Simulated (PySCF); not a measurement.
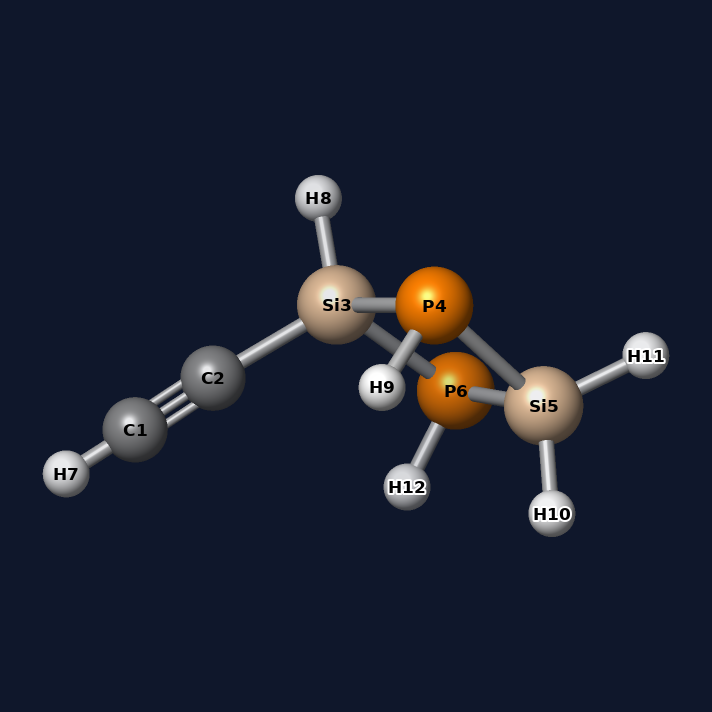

Computed geometry: GFN2-xTB optimisation. No frequency run is at hand to confirm it as a minimum. Properties computed with B3LYP/pcJ-1 indirect spin-spin coupling, non-relativistic, gas phase (PySCF 2.14.0). Isotopes: 13C, 1H, 31P, 29Si.

Give the spin–spin coupling constants of these pairs, with the number of bonds between them: Si3/H8, C1/Si3, P4/H11, P6/H8, Si3/H11, Si5/H8.

```tsv
pair	bonds apart	J (Hz)
Si3, H8	1	−262.2
C1, Si3	2	−17.4
P4, H11	2	55.7
P6, H8	2	56.6
Si3, H11	3	−3.4
Si5, H8	3	−2.1
```

The geometry is semi-empirical. Around P, Si such bond lengths and angles can be off by a tenth of an ångström or more and by several degrees, and values that hang on the shape move with them.

The B3LYP/pcJ-1 indirect spin-spin coupling run behind this (12 atoms in its input) took 2.1 min of wall time on one thread of Arm Neoverse N1, with a peak memory of 1.1 GiB. The host was shared with other jobs, which can slow a run.
